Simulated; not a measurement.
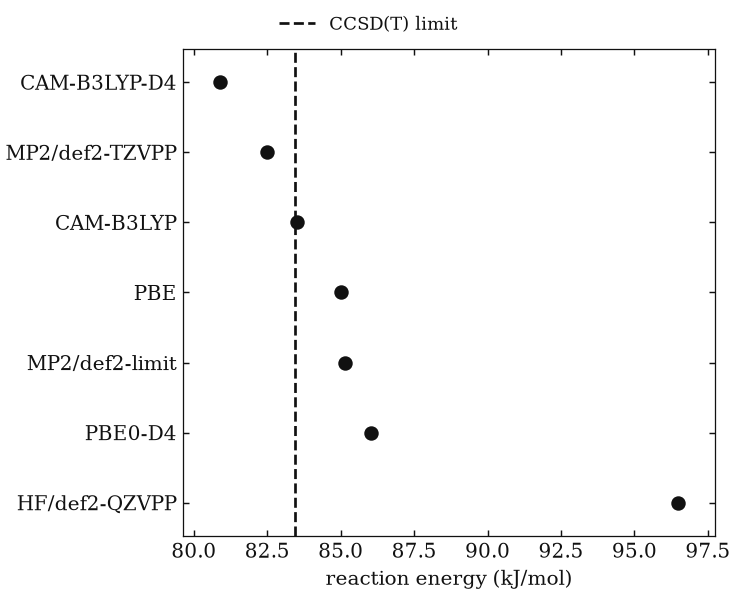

Electronic reaction energy of AlNH₃Cl ([NH2][AlH][Cl]) + CH₅N (CN) → CH₇AlN₂ (C[NH][AlH][NH2]) + HCl (Cl) (SMILES in brackets) at several levels (functionals in def2-TZVPP unless a basis is named), isolated molecules at PBE0-D4 triple-zeta geometries, minima by their frequencies, no zero-point or thermal terms. The line is frozen-core CCSD(T) at the basis limit (MP2 extrapolated from triple and quadruple zeta, plus CCSD(T) less MP2 in a smaller set). No dispersion term is added to CAM-B3LYP and PBE. The distance of MP2/def2-TZVPP to the limit includes basis error.

Q: What do zero-point energy and temperature add?

A: Zero-point change −12.8 kJ/mol; at 298.15 K and 1 bar the CCSD(T) limit plus thermal terms gives an enthalpy of reaction of 73.6 and a free energy of 77.5 kJ/mol (harmonic PBE0-D4 modes, ideal gas).

Q: Give the values.

A:
| level | kJ/mol | less CCSD(T) limit |
| --- | --- | --- |
| CAM-B3LYP-D4 | 80.9 | −2.6 |
| MP2/def2-TZVPP | 82.5 | −0.9 |
| CAM-B3LYP | 83.5 | 0.1 |
| PBE | 85.0 | 1.6 |
| MP2/def2-limit | 85.2 | 1.7 |
| PBE0-D4 | 86.0 | 2.6 |
| HF/def2-QZVPP | 96.5 | 13.0 |
| CCSD(T) limit | 83.5 | 0.0 |

Note: one conformer of each flexible molecule.
